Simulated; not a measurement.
## Ca$_{3}$Cu: geometry relaxation

- system: Ca$_{3}$Cu (4 atoms in the cell)
- method: DFT, PBE, plane waves, PAW

The structure was made by swapping elements on the sites of another compound; it need not be a known phase. The run did not end well. Figures and captions count atoms from 1; the log counts them from 0 in places.

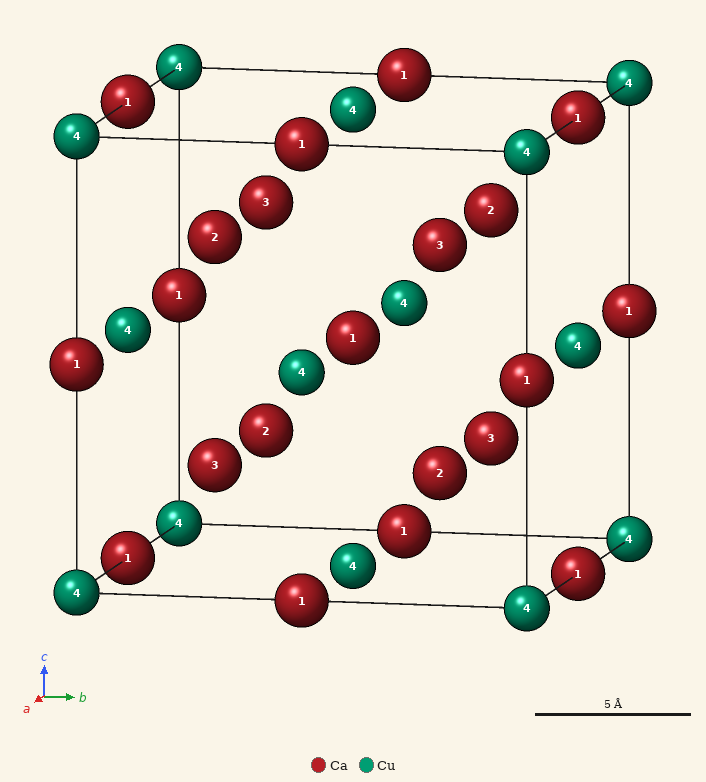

**Figure 1.** The starting structure (spheres-only view of the cell 4 times as large as that of the calculation, set on its symmetry axes, seen slightly off an axis; atoms are numbered from 1 in the order of the input).

### Input file
```yaml
crystal:
  lattice:
    - [0.0, 7.46001657, 7.46001657]
    - [7.46001657, 0.0, 7.46001657]
    - [7.46001657, 7.46001657, 0.0]
  atoms:
    - { symbol: Ca, position: [0.5, 0.5, 0.5] }
    - { symbol: Ca, position: [0.25, 0.25, 0.25] }
    - { symbol: Ca, position: [0.75, 0.75, 0.75] }
    - { symbol: Cu, position: [0.0, 0.0, 0.0] }
basis:
  ecutwfc: 420
kpoints:
  mp_grid: { grid: [10, 10, 10] }
hamiltonian:
  xc: pbe
scf:
  occupations: { method: gaussian, width: 0.1 }
  max_iter: 60
output:
  forces: true
  eigenvalues: true
  stress: true
relax:
  adjacent_minimum: "off"
  f_tol: 0.01
  max_steps: 80
  cell: { stress_tol: 0.05 }
```

Launched with:
```bash
dft run input.yaml --threads 1 --pin off --max-ram 2560MiB --backend cpu --events-out ev --progress --plain --runs-dir out
```

### What the program printed
```
The last accepted step is kept in [file] (removed where the run ends without a failure and the disk answers)
Engine: dft, aarch64-unknown-linux-gnu
Pseudopotentials: kind: paw
Pseudopotential: Ca, paw, valence charge 10, recommended cutoff 420 eV (normal), Ca.paw
Pseudopotential: Cu, paw, valence charge 19, recommended cutoff 420 eV (normal), Cu.paw
Functional definition: PBE
  parameter kappa = 0.804
  parameter beta = 0.06672455060314922
  exchange = pbe_x(kappa = kappa, mu = beta*pi^2/3)
  correlation = pbe_c(beta = beta)
Crystal: 4 atoms, lattice volume = 830.327 Å³
Basis set: ecut = 420 eV, 16361 PW (Γ), exchange–correlation on 144×144×144 points (8 copies of the dense FFT grid, shifted against one another)
Bands: 30, of which v1, the nominal top of the filled ones, is band 25 counted from 1 (24 counted from 0)
Symmetry: 48 space group operations
Space group: Fm-3m (ITA 225), of the structure as read, at distance tolerance 9.4e-5 Å
k-points: 47 of 1000
Non-local potential: Ca, projectors of the file, l = 0: 3, l = 1: 2, l = 2: 2
Non-local potential: Cu, projectors of the file, l = 0: 3, l = 1: 2, l = 2: 3, l = 3: 1
PAW form: soft (Blöchl's): semilocal exchange-correlation on the pseudo side does not see the compensation charge
PAW one-centre angular grid: Ca, 110 points (default); XC on 64 Gauss nodes
PAW one-centre angular grid: Cu, 590 points (default); XC on 64 Gauss nodes
Initial density: superposition of atomic densities (neutral atoms: chi_scale 0, normalization atom), corrected by the library's trained network
Initial wavefunctions: pseudopotential atomic-orbital guess
Functional: x = pbe(κ = 0.804, μ = 0.2195149727645171), c = pbe(β = 0.06672455060314922)
SCF iter   1: F=—  HF=-12067.717902 eV  |F-HF|=—  |Δ(HF+E_count)|=         —  Δρ=6.23e-3  dr2=3.03e0  ethr=1.77e-3  ⟨swp⟩=12.3  Hψ=8933  notcnv=0
preconditioner: auto → LDOS  [metal: Δε(μ)=0.016 eV  Ē_g=2.479 eV  σ=0.100 eV  W_gap=0.09  n_scr=64 (ndim 8)  ℏωp=5.3 eV  f_vac=0.418  D(μ)=7.93/eV (n_scr^D=26)  β→1.0]
SCF iter   2: F=—  HF=-12103.532700 eV  |F-HF|=—  |Δ(HF+E_count)|=    3.58e1  Δρ=3.41e-1  dr2=1.41e3  ethr=1.77e-3  ⟨swp⟩=11.5  Hψ=35379  notcnv=0  recentre
automatic band count: the SCF goes on with 35 bands, as 30 were too few: the levels above may hold too much charge
automatic band count: the SCF goes on with 45 bands, as 35 were too few: the levels above may hold too much charge
SCF iter   3: F=—  HF=-12067.714858 eV  |F-HF|=—  |Δ(HF+E_count)|=    3.58e1  Δρ=7.05e-3  dr2=3.09e0  ethr=1.77e-3  ⟨swp⟩=4.5  Hψ=6370  notcnv=0  defer=98
SCF iter   4: F=—  HF=-12067.576428 eV  |F-HF|=—  |Δ(HF+E_count)|=   1.38e-1  Δρ=6.95e-3  dr2=2.84e0  ethr=1.77e-3  ⟨swp⟩=1.0  Hψ=2493  notcnv=0  defer=98
SCF iter   5: F=—  HF=-12067.558790 eV  |F-HF|=—  |Δ(HF+E_count)|=   1.76e-2  Δρ=9.84e-3  dr2=3.00e0  ethr=1.77e-3  ⟨swp⟩=1.1  Hψ=1916  notcnv=0  defer=152
SCF iter   6: F=—  HF=-12067.556603 eV  |F-HF|=—  |Δ(HF+E_count)|=   2.19e-3  Δρ=1.29e-2  dr2=3.23e0  ethr=1.77e-3  ⟨swp⟩=2.0  Hψ=2932  notcnv=0  defer=263
SCF iter   7: F=—  HF=-12067.431368 eV  |F-HF|=—  |Δ(HF+E_count)|=   1.25e-1  Δρ=1.67e-2  dr2=3.24e0  ethr=1.77e-3  ⟨swp⟩=3.4  Hψ=3095  notcnv=0  defer=293
```

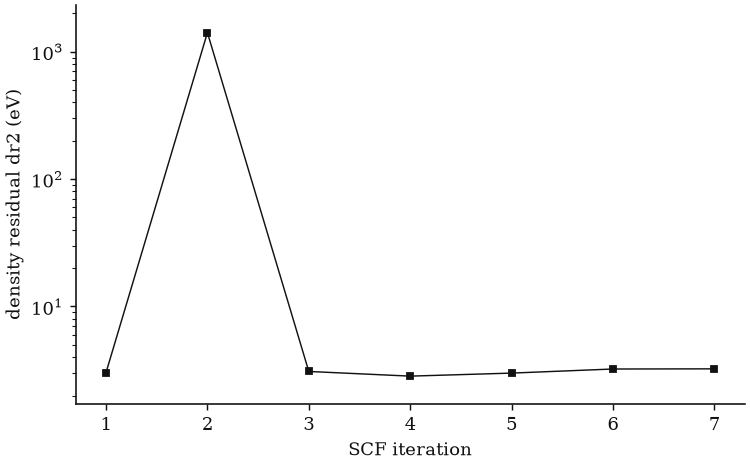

**Figure 2.** Convergence of the self-consistent field: density residual dr2 against the SCF iteration. The run ended after 7 iterations.

### Outcome

| quantity | value |
| --- | --- |
| outcome | stopped at the time limit |
| space group (tolerance 0.01 Å) | Fm-3m (225) |
| hardware | 1 thread of Arm Neoverse V1, 112 GiB of memory available, shared host |
| wall time | 2.1 min |
| peak memory | 1.6 GiB |

### What went wrong

The input was spoiled on purpose: a lattice typed in bohr (`crystal.lattice`). Numbers in bohr are read as ångström, so the cell is 1.89 times too large and the atoms hardly bond. The run was cut off by its time limit, so the output is incomplete.
